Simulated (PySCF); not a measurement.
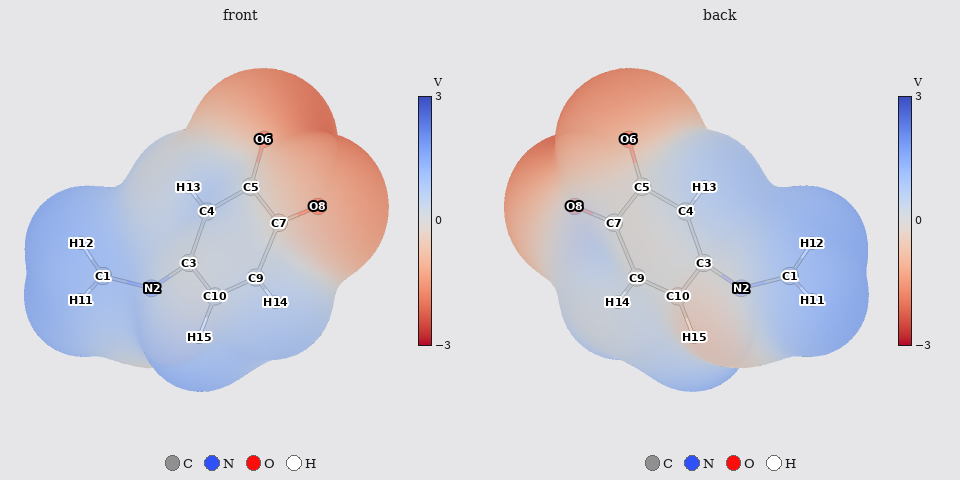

Figure. C7H5NO2 (SMILES C=NC1=CC(=O)C(=O)C=C1). The electrostatic potential painted on the density surface at 0.001 e/bohr³, seen from the front and from behind; the colour scale runs from red (negative) to blue (positive).

Geometry: GFN2-xTB.

The calculation used PBE0/pcSseg-1, SCF density, gas phase, non-relativistic in PySCF.

The calculation's input:

```
{"job": {"kind": "nmr", "xc": "PBE0", "basis": "pcSseg-1"}, "charge": 0, "multiplicity": 1}
C     -2.906092     0.179799     0.303771
N     -1.913650    -0.218756    -0.344129
C     -0.588326    -0.091234    -0.068562
C      0.033004     1.115932     0.008094
C      1.463798     1.239379     0.176655
O      2.022025     2.304634     0.355260
C      2.277446    -0.066515     0.174423
O      3.486130    -0.046963     0.218075
C      1.509136    -1.317385     0.101393
C      0.177938    -1.325146    -0.030947
H     -3.887082     0.048113    -0.130519
H     -2.849187     0.631608     1.295688
H     -0.535880     2.033481    -0.037330
H      2.085014    -2.231320     0.128941
H     -0.378687    -2.247638    -0.115174
```

Run with:

```sh
OMP_NUM_THREADS=1 python probes_run.py task.json out
```

Q: Which sites attract a positive test charge, and which a negative one?

A: A positive charge is drawn to the negative regions and a negative charge to the positive ones. The most negative region (about −2.0 V, or −46 kcal/mol for a unit charge) lies over O6 and O8, the most positive (about +1.4 V, or +32 kcal/mol for a unit charge) over C1, H11 and H12.

Q: What dipole moment does the calculation give?

A: Its dipole moment is 6.89 D.

Run time: the PBE0/pcSseg-1 NMR shielding run behind this (15 atoms in its input) took 47 s (wall time) on one thread of Arm Neoverse V1, with a peak memory of 0.88 GiB. The host was shared with other jobs.
